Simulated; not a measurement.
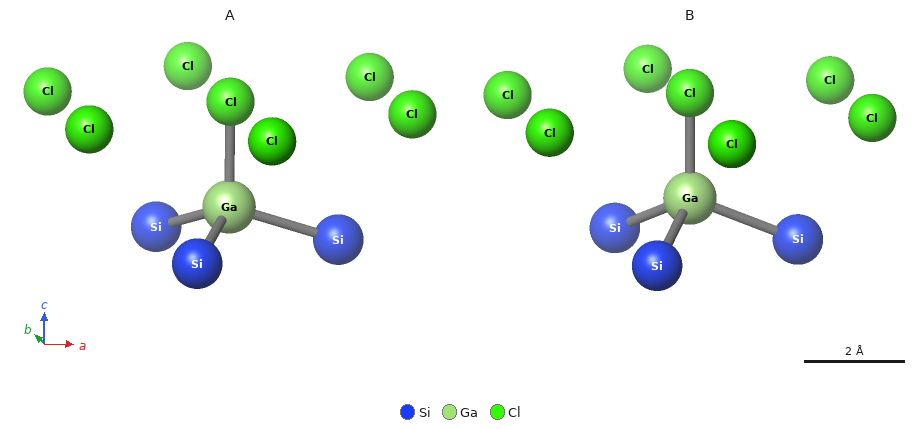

Two geometries of a slab of composition Si47GaCl8, drawn at one scale. One is the start of a relaxation, the other its converged end. A ball-and-stick model of the atoms within 4.2 Å of the atom that moves most (axes of the cell of the calculation, outlined in the plane, without the vacuum (origin shifted)), seen slightly off an axis.

The calculation used DFT, PBEsol, PAW, plane waves. Settings: plane-wave cutoff 420 eV; k-point mesh 3 × 3 × 1; collinear spin; atoms relaxed in a fixed cell; force threshold 0.03 eV/Å; at most 80 steps.

Question: Which of the two is the end point?

Answer: Structure B is the relaxed one. Over 4 geometry steps the energy falls by 0.630 eV per cell of the calculation. The largest force component goes from 1.1 to 0.0044 eV/Å. The largest moves relative to the layer's centre, 0.18 Å, are those of Ga and Cl atoms. By element the largest moves are Cl 0.18 Å, Ga 0.18 Å, Si 0.06 Å. The cell doesn't change. Some distances before and after: Ga–Si 2.309 → 2.421 Å, Ga–Si 2.394 → 2.422 Å. Among the angles between lasting bonds that change: Si–Ga–Si 111.1° → 105.6°, Si–Ga–Cl 108.2° → 113.1°, Si–Ga–Cl 108.8° → 113.2°.

Run time: the PBEsol relaxation behind this (56 atoms in its input) needed 19 s of wall time on one NVIDIA H100 GPU, with 4 threads of AMD EPYC 7R13. Launch command: `dft run in.yaml --threads 4 --pin off --max-ram 42750MiB --runs-dir r --events-out ev --progress --plain --backend cuda --devices 0, --max-vram 37GiB`. The host was shared with other jobs. The program was a development build.
